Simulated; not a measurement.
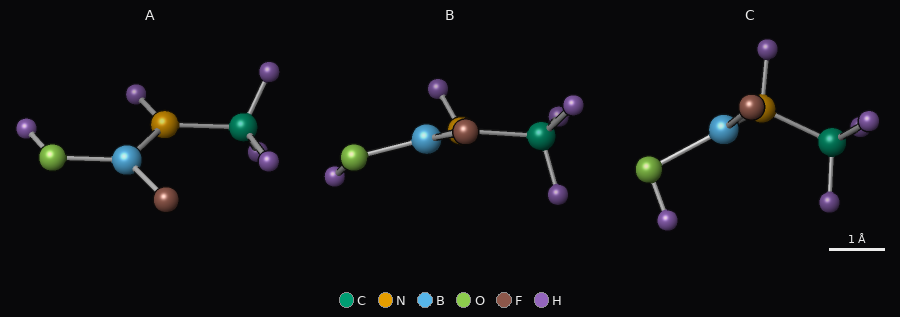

3 geometries from one relaxation of CH$_{5}$BFNO (coarse preliminary run), in shuffled order. The picture is a ball-and-stick view, seen at a tilt.

The start comes from a force field.

All numbers below come from RKS PBE-D4/def2-SVP. Settings: force threshold 0.03 eV/Å; at most 200 steps.

Question: Order the frames from highest to lowest energy.

Answer: C, B, A. They are steps 0, 8, 22, at +206.5 kJ/mol, +31.3 kJ/mol relative to the last. An H atom moves most after the best rigid fit: 1.87 Å. Largest moves by element: H 1.87 Å, F 1.73 Å, B 0.56 Å, N 0.43 Å, O 0.39 Å, C 0.37 Å. Near-neighbour distances that change, for instance: B–O 1.549 → 1.374 Å, B–N 1.526 → 1.420 Å, C–H 1.191 → 1.113 Å, B–F 1.424 → 1.351 Å. Bond angles that change, for instance: B–O–H 97.9° → 113.2°, C–N–B 110.1° → 125.2°, B–N–H 106.9° → 120.0°. Among other motions, groups turn about B–O by about 90°. Over 19 accepted moves (22 points after the start) the energy falls by 206.5 kJ/mol. Largest force component: 4.3 eV/Å at the start, 0.011 eV/Å at the end. The line search rejected the trial steps at points 12, 18, 21 of the run, counted from 0. The forces were under the threshold at step 19 (counted from 0), but the run went on from there.

Run time: the run behind this (10 atoms in its input) took 27 s on 4 threads of Arm Neoverse V1. Command: `dft run in.yaml --threads 4 --pin off --events-out ev --progress --plain --max-ram 10444MiB`. The host was shared, so the time is rough. The program was a development build.
